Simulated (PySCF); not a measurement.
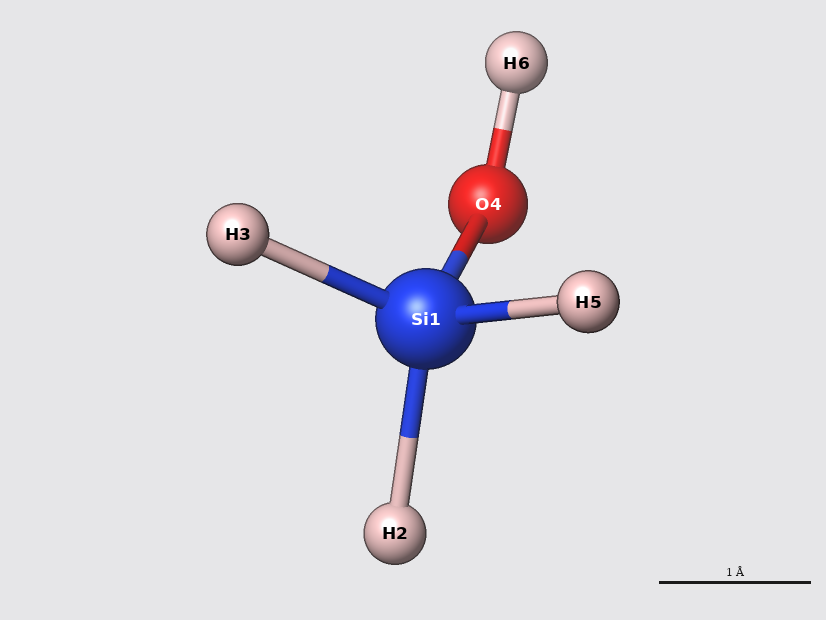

Atoms carry their numbers in the input. The geometry was computed by an optimisation with PBE0-D4/def2-TZVP. No frequency run is at hand to confirm it as a minimum.

Question: How are the neighbours of atom 4 arranged?

Answer: O4 has 2 neighbours (Si1 at 1.65, H6 at 0.96 Å); the arrangement is bent.

Question: What is the geometry at Si1?

Answer: Si1 has 4 neighbours (H2 at 1.48, H3 at 1.49, O4 at 1.65, H5 at 1.49 Å); the arrangement is tetrahedral.

The PBE0-D4/def2-TZVP relaxation behind this (6 atoms in its input) took 17 s (wall time) on 4 threads of Intel Xeon at 2.5 GHz. The host was shared with other jobs.
